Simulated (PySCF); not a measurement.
## C5H4S: excited-state calculation

The run: excited-state calculation of C5H4S (Cyclopentadienethione), SMILES S=C1C=CC=C1. Method and program: TDDFT wB97X-D/aug-cc-pVTZ, vertical, gas phase, core orbitals frozen in the response (PySCF 2.14.0).

The geometry comes from this level: PBE0-D3(BJ)/def2-TZVP.

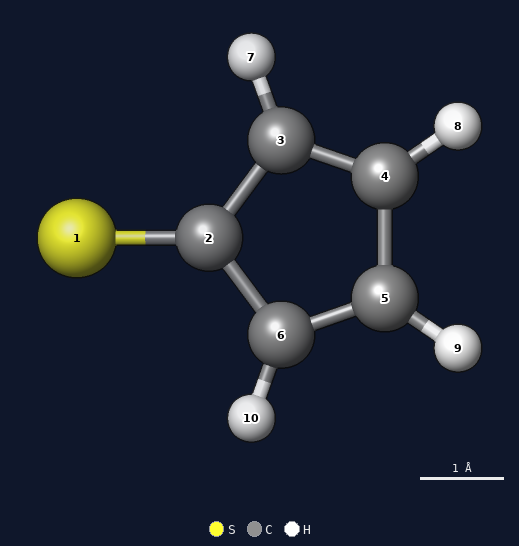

Figure 1. The structure as given in the input (ball-and-stick view, seen on its broad side; atoms are numbered from 1 in the order of the input). Bond lengths as drawn: C–C 1.34 to 1.48 Å, C–H 1.08 Å and C–S 1.62 Å.

## The input
```
{"job": {"kind": "uv", "xc": "wB97X-D", "basis": "aug-cc-pVTZ", "ip": true, "dynamic": false}, "charge": 0, "multiplicity": 1}
S      2.693224    -0.645072    -0.238123
C      1.125716    -0.270393    -0.100341
C     -0.009705    -1.210020    -0.103151
C     -1.132544    -0.490962     0.032161
C     -0.779951     0.946828     0.131013
C      0.551473     1.078145     0.053366
H      0.102665    -2.278619    -0.200646
H     -2.144092    -0.872537     0.067064
H     -1.502474     1.743563     0.246655
H      1.146494     1.977423     0.090236
```

The first line tells a small driver script what to run in PySCF; the rest is the geometry in Å.

Hardware: 1 CPU thread, shared host.

Command:
```bash
OMP_NUM_THREADS=1 python <driver script> task.json out
```

## The program's output
```
coarse grid: 9536 points
cycle   1  E = -591.0235284017  dE =  1.231e+00  |g| = 3.683e-01  |ddm| = 8.717e+00
cycle   2  E = -591.0262641197  dE = -2.736e-03  |g| = 4.306e-01  |ddm| = 2.899e+00
cycle   3  E = -591.0706751725  dE = -4.441e-02  |g| = 5.529e-02  |ddm| = 8.559e-01
cycle   4  E = -591.0714820187  dE = -8.068e-04  |g| = 3.067e-02  |ddm| = 2.533e-01
cycle   5  E = -591.0717498259  dE = -2.678e-04  |g| = 7.524e-03  |ddm| = 1.329e-01
cycle   6  E = -591.0717706045  dE = -2.078e-05  |g| = 4.005e-03  |ddm| = 3.572e-02
cycle   7  E = -591.0717766234  dE = -6.019e-06  |g| = 1.702e-03  |ddm| = 1.663e-02
final grid: 89280 points
cycle   8  E = -591.0711503943  dE = -2.007e-04  |g| = 5.849e-03  |ddm| = 8.610e-01
cycle   9  E = -591.0711517112  dE = -1.317e-06  |g| = 5.638e-03  |ddm| = 6.074e-02
cycle  10  E = -591.0711592409  dE = -7.530e-06  |g| = 9.690e-04  |ddm| = 1.238e-02
cycle  11  E = -591.0711596329  dE = -3.921e-07  |g| = 5.588e-04  |ddm| = 6.223e-03
cycle  12  E = -591.0711597331  dE = -1.002e-07  |g| = 1.829e-04  |ddm| = 2.949e-03
cycle  13  E = -591.0711597518  dE = -1.867e-08  |g| = 8.628e-05  |ddm| = 1.722e-03
cycle  14  E = -591.0711597554  dE = -3.615e-09  |g| = 3.122e-05  |ddm| = 7.004e-04
cycle  15  E = -591.0711597559  dE = -4.909e-10  |g| = 6.290e-06  |ddm| = 2.789e-04
```

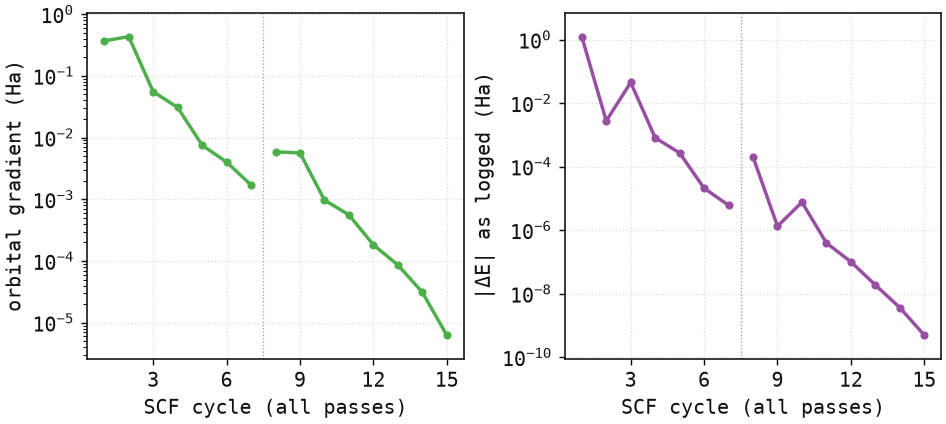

Figure 2. Convergence of the self-consistent field: orbital gradient and size of the energy change against the SCF cycle. The dotted line marks the change from a coarse to the final integration grid. The first 7 cycles use a coarse grid, the final grid takes over at cycle 8, and the field converges after 15 cycles in all.

```
converged SCF energy = -591.0711597559

Static polarisability (au): isotropic 81.557, principal 49.965 73.187 121.519

Singlet excitations
state   eV       nm        f      main configurations
  1   1.7179    721.7   0.00000   H->L 0.98
  2   2.4520    505.6   0.00056   H-1->L 1.00
  3   4.7717    259.8   0.41273   H-2->L 0.95
  4   5.5989    221.4   0.00620   H-3->L 0.95
  5   6.2312    199.0   0.06097   H->L+3 0.54, H->L+1 0.19, H->L+5 0.13
  6   6.2631    198.0   0.00000   H-6->L 0.74, H->L+6 0.14
  7   6.2905    197.1   0.00006   H-4->L 0.94
  8   6.3505    195.2   0.00000   H-1->L+1 0.79, H-1->L+14 0.09
  9   6.6087    187.6   0.00000   H->L+6 0.54, H-6->L 0.23, H->L+8 0.11
 10   6.8077    182.1   0.00180   H->L+5 0.49, H->L+1 0.18, H->L+7 0.11

Triplet excitations (Tamm-Dancoff, eV): 1.2818 1.6728 2.4286 4.9930
Vertical ionisation energy (delta-SCF) = 8.7584 eV
Vertical electron affinity (delta-SCF) = 1.6828 eV
```

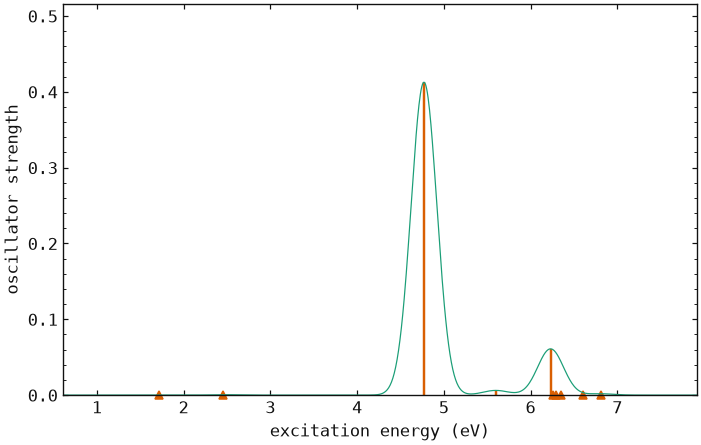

Figure 3. Computed excitations as sticks (degenerate states added up, dark ones marked on the axis), with a Gaussian envelope of 0.35 eV full width at half maximum, scaled to the tallest. Of the 10 states the lowest lies at 1.72 eV (f = 0.000); the strongest line is at 4.77 eV, or 260 nm (f = 0.413).

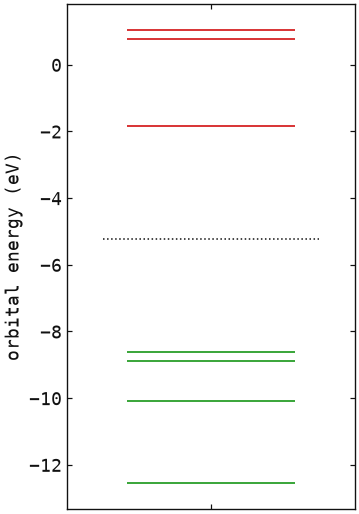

Figure 4. Orbital energies near the frontier; the dotted line parts filled from empty levels, and levels within 0.02 eV of each other stand side by side. Highest filled −8.62 eV, lowest empty −1.83 eV, 6.79 eV apart.

## Key numbers

| quantity | value |
| --- | --- |
| outcome | converged |
| total energy | −591.071160 hartree |
| HOMO | −8.62 eV |
| LUMO | −1.83 eV |
| dipole moment | 2.54 D |
| mean polarisability | 81.56 a.u. |
| vertical ionisation energy | 8.76 eV |
| vertical electron affinity | 1.68 eV |
| lowest singlet excitation | 1.72 eV |
| wall time | 4.1 min |
| peak memory | 1.7 GiB |

Hardware: one thread of Arm Neoverse V1. The machine was shared with other jobs.
